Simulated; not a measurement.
Consider CH3ClGe···HCl.

Input

```
crystal:
  periodic: [false, false, false]
  atoms:
    - {symbol: Ge, position_ang: [1.045835, -0.877616, 0.102433]}
    - {symbol: Cl, position_ang: [-1.323463, -1.182839, 1.739099]}
    - {symbol: Cl, position_ang: [-0.350714, -1.647924, -1.495434]}
    - {symbol: H, position_ang: [-1.617624, -1.549538, 0.531398]}
    - {symbol: C, position_ang: [0.605822, 1.040613, -0.165011]}
    - {symbol: H, position_ang: [1.140195, 1.365935, -1.065570]}
    - {symbol: H, position_ang: [0.958937, 1.639153, 0.678204]}
    - {symbol: H, position_ang: [-0.458986, 1.212216, -0.325218]}
basis:
  gaussian: {orbitals: def2-TZVPP}
hamiltonian: {xc: pbe0, dispersion: d4}
output: {orbitals: {seedname: orbitals}}
```

Launched as:

```sh
dft run in.yaml --threads 4 --pin off --events-out ev --progress --plain --max-ram 9574MiB
```

The product side of a reaction path; geometry: PBE0-D4/def2-TZVP.

Level of theory: RKS PBE0-D4/def2-TZVPP.

**Predict the electron density and electron localisation function between the atoms.**

C–Ge (1.99 Å): ρ at the midpoint is about 0.84 e/Å³; the ELF peaks at about 0.95 in the valence shell of C, 0.6 Å from its nucleus, and is about 0.70 at the midpoint.
Ge–Cl (2.26 Å): ρ is about 0.64 e/Å³ halfway, with its minimum of 0.57 e/Å³ about 1.0 Å from Ge; the ELF peaks at about 0.85 in the valence shell of Cl, 0.8 Å from its nucleus, and is about 0.65 at the midpoint.

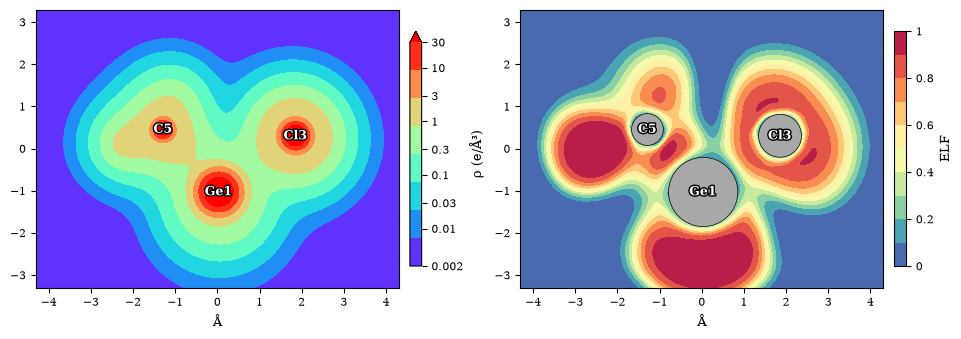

Computed electron density and electron localisation function on the plane of atoms Cl3, Ge1 and C5, in this order. Grey discs cover the atomic cores in the ELF map. 

A run of the PBE0-D4/def2-TZVPP calculation behind this (8 atoms in its input) took 3 s (wall time) on 4 threads of Arm Neoverse V1. The host was shared, so the time is rough. The program was a development build.
